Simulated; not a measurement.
# C₂H₆BFGaN: what the fields show

```yaml
atoms:
  - { symbol: C, position_ang: [-0.7217, -1.8663, -1.2197] }
  - { symbol: Ga, position_ang: [-0.5151, -0.8275, 2.0134] }
  - { symbol: N, position_ang: [0.3039, 0.8357, 1.3819] }
  - { symbol: B, position_ang: [0.5021, 2.2142, 1.4423] }
  - { symbol: C, position_ang: [0.9572, 1.4239, 0.2063] }
  - { symbol: F, position_ang: [0.1722, 1.4220, -0.9535] }
  - { symbol: H, position_ang: [-0.7860, -2.1954, -2.2740] }
  - { symbol: H, position_ang: [-1.6885, -2.0733, -0.7219] }
  - { symbol: H, position_ang: [-0.4975, -0.7831, -1.1965] }
  - { symbol: H, position_ang: [0.0826, -2.4394, -0.7184] }
  - { symbol: H, position_ang: [0.3000, 3.1795, 2.1325] }
  - { symbol: H, position_ang: [1.9677, 1.0546, -0.0582] }
```

At this geometry the atoms fall into two loosely joined parts.

These are results of RKS PBE-D4/def2-SVP, not measurements.

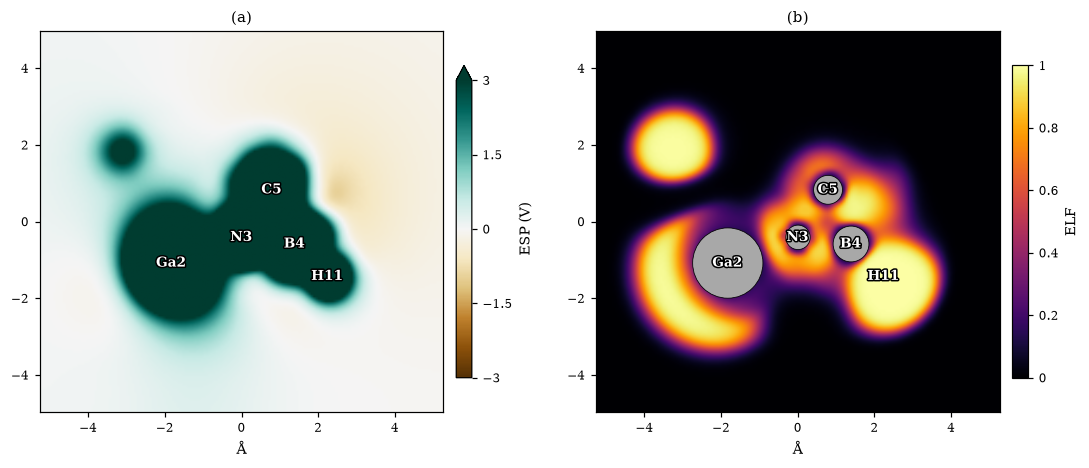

Figure 1. (a) molecular electrostatic potential; (b) electron localisation function on the plane of atoms N3, B4 and H11. Grey discs cover the atomic cores in the ELF map.

Q: What does the map show?

A: Atoms in the plane: Ga, N, B, C and H.
B–N (1.39 Å): the ELF peaks at about 0.85 between the atoms, as expected for a polar covalent bond.
C–N (1.47 Å): the ELF peaks at about 0.85 between the atoms: a shared electron pair.
C–B (1.54 Å): the ELF peaks at about 0.85 between the atoms, as expected for a shared electron pair.
Ga–N (1.96 Å): the ELF peaks at about 0.90 in the valence shell of N, 0.6 Å from its nucleus, and is about 0.30 at the midpoint.
B–H (1.20 Å): the ELF climbs to about 1 towards the hydrogen, as it does in any bond to H (a covalent bond by its length).
In this plane, outside the dense part of the molecule, the potential is most negative (−1.0 V) near C5.

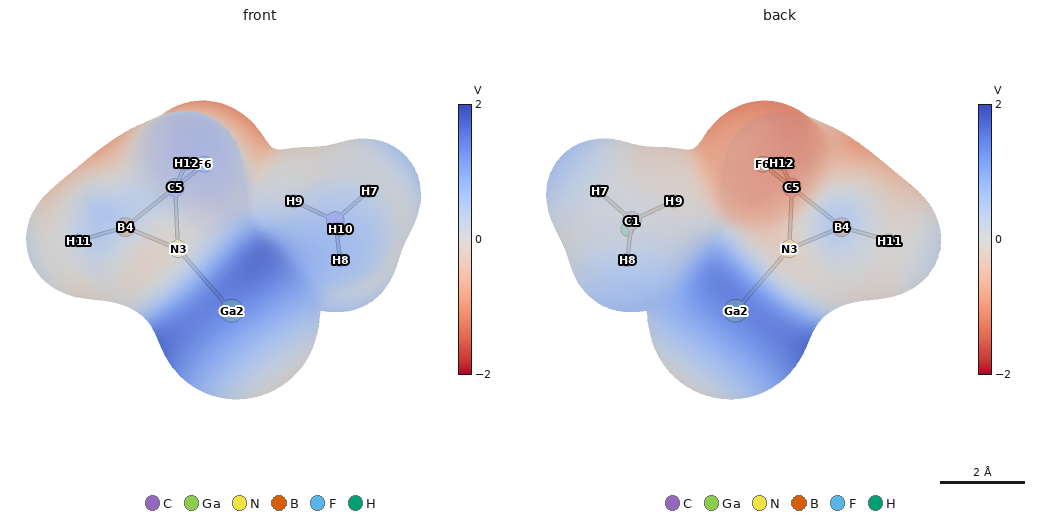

Figure 2. The molecular electrostatic potential painted on the density surface at 0.002 e/bohr³, seen from the front and from behind; the colour scale runs from red (negative) to blue (positive).

Q: Where is the surface potential most negative and most positive?

A: The most negative region (about −1.2 V) lies over F6, the most positive (about +1.7 V) over Ga2.

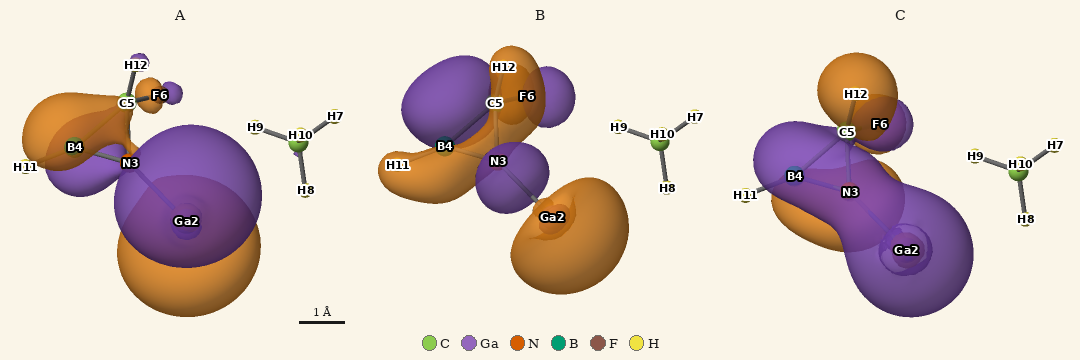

Figure 3. Three frontier orbitals at ±0.08 Å⁻³ᐟ² (orange and purple are the two phases), in no order.

Q: Order the three orbitals by energy and name them.

A: C is the HOMO−1 (−6.99 eV). By Hirshfeld shares it lies mainly on N3 (about 40 %), Ga2 (about 25 %), B4 (about 15 %), C5 (about 10 %), F6 (about 10 %) and H12 (about 5 %). B is the HOMO (−5.45 eV). By Hirshfeld shares it lies mainly on Ga2 (about 25 %), C5 (about 20 %), B4 (about 15 %), N3 (about 15 %) and F6 (about 10 %). A is the LUMO (−2.49 eV). By Hirshfeld shares it lies mainly on Ga2 (about 75 %) and B4 (about 10 %).

Q: What is the HOMO–LUMO gap?

A: 2.96 eV between the orbital energies.

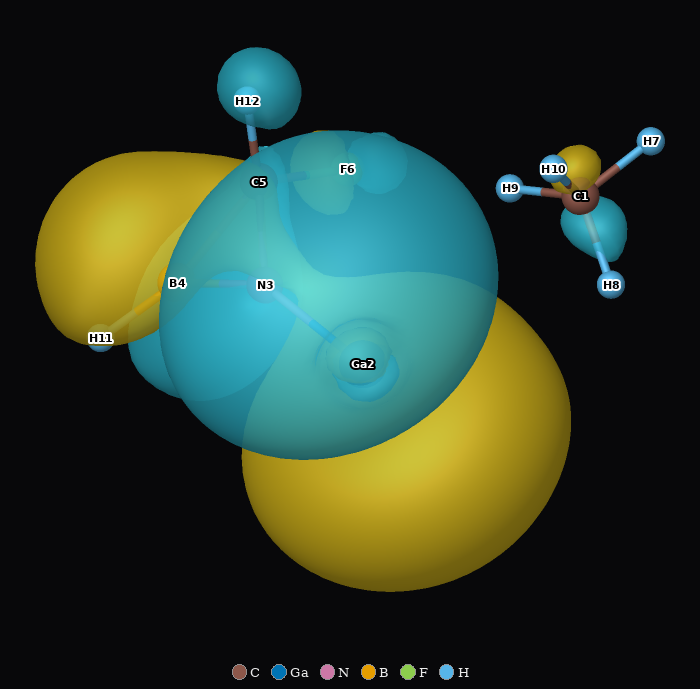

Figure 4. The LUMO at ±0.05 Å⁻³ᐟ² (yellow and cyan are the two phases), seen at a tilt.

Q: Where does this orbital lie, and at what energy?

A: By Hirshfeld shares it lies mainly on Ga2 (about 75 %) and B4 (about 10 %). Its energy is −2.49 eV.

Run time: the PBE-D4/def2-SVP relaxation behind this (12 atoms in its input) needed 86 s of wall time on 2 threads of Intel Xeon Platinum 8488C (Sapphire Rapids), with a peak memory of 0.21 GiB. Launch command: `dft run input.yaml --threads 2 --pin off --max-ram 3072MiB --backend cpu --events-out ev --progress --plain --runs-dir out`. The host was shared, so the time is rough. The program was a development build.
